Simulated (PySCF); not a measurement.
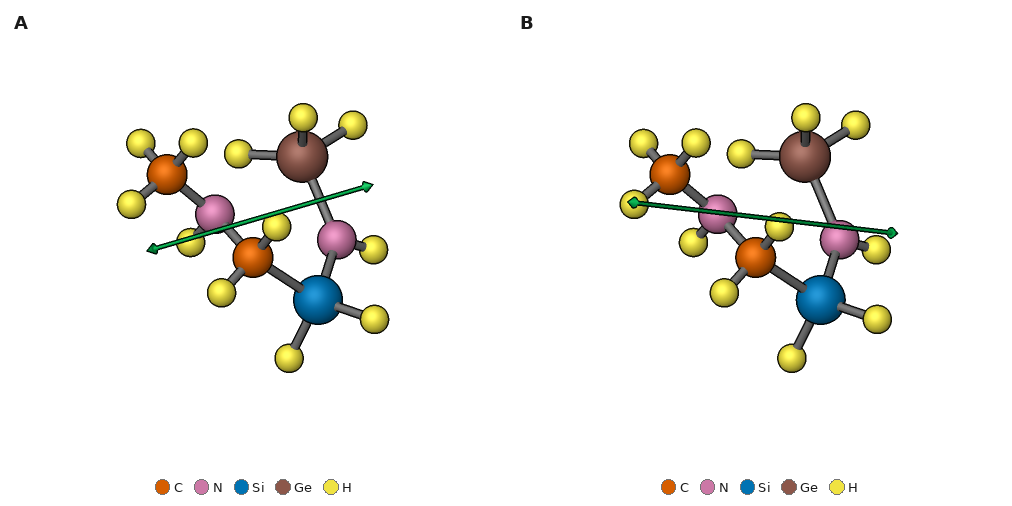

The double arrows show the directions of two transition dipoles from the ground state (lengths mean nothing). Computed geometry: GFN2-xTB optimisation. No frequency run is at hand to confirm it as a minimum. Level of theory: TDDFT CAM-B3LYP/def2-SVPD, vertical, gas phase, core orbitals frozen in the response (PySCF 2.14.0).

> One belongs to singlet state 3 and one to singlet state 5. Which is which?

A: state 3, 6.47 eV (192 nm), oscillator strength 0.025, mainly HOMO−1 → LUMO (weight 0.71).
B: state 5, 7.14 eV (174 nm), oscillator strength 0.038, mainly HOMO → LUMO+2 (weight 0.59).

The geometry is semi-empirical. Around Ge, Si such bond lengths and angles can be off by a tenth of an ångström or more and by several degrees, and values that hang on the shape move with them.

Cost: the TDDFT CAM-B3LYP/def2-SVPD run behind this (18 atoms in its input) took 2 min on one thread of Arm Neoverse N1, with a peak memory of 1.1 GiB. The host was shared with other jobs.
